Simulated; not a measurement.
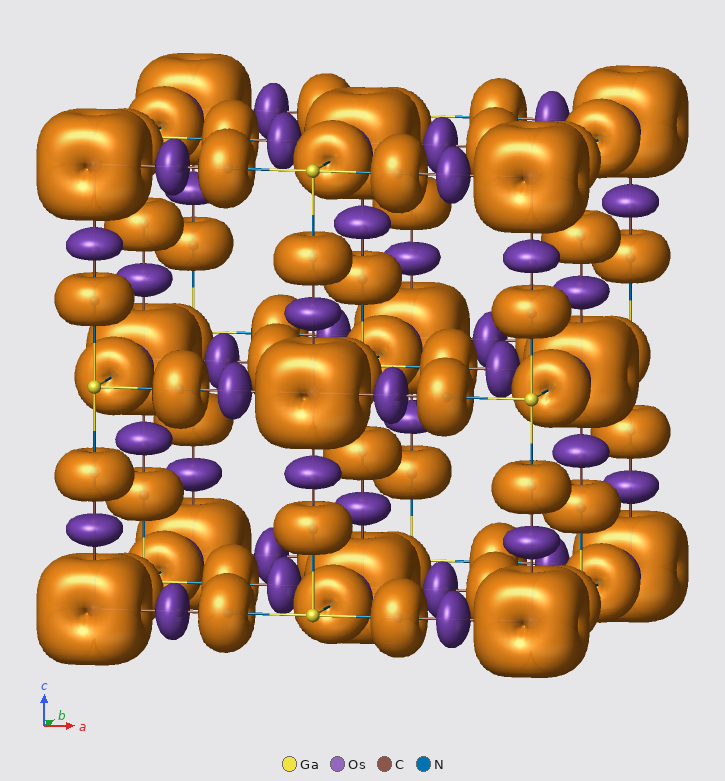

GaOsC6N6. Isosurfaces of the spin density (up minus down) at +0.008 (orange) and −0.008 e/Å³ (purple), seen slightly off an axis. Sticks mark near contacts.

Space group Fm-3m; a structure generated by program, which may or may not match a known phase; spin-polarised.

These are results of DFT PBE, scalar-relativistic, plane waves, PAW, not measurements.

In a PAW calculation such maps are meaningful between the atoms, not at the nuclei.

GaOsC6N6, 56 atoms, a = 10.46 Å, b = 10.46 Å, c = 10.46 Å, α = 90.00°, β = 90.00°, γ = 90.00°.

> Which atoms carry the moments, and with what signs?

The largest spin moments sit on Os: +0.4 μB (×4) in one cell of 56 atoms: parallel main moments, as they must be, since the calculation's own cell holds one magnetic site. The cell of the calculation (14 atoms) carries 1.0 μB of net spin moment.

The PBE cell relaxation behind this (14 atoms in its input) took 3.1 min of wall time on one thread of Arm Neoverse N1, with a peak memory of 0.83 GiB. The host was shared, so the time is rough. The program was a development build.
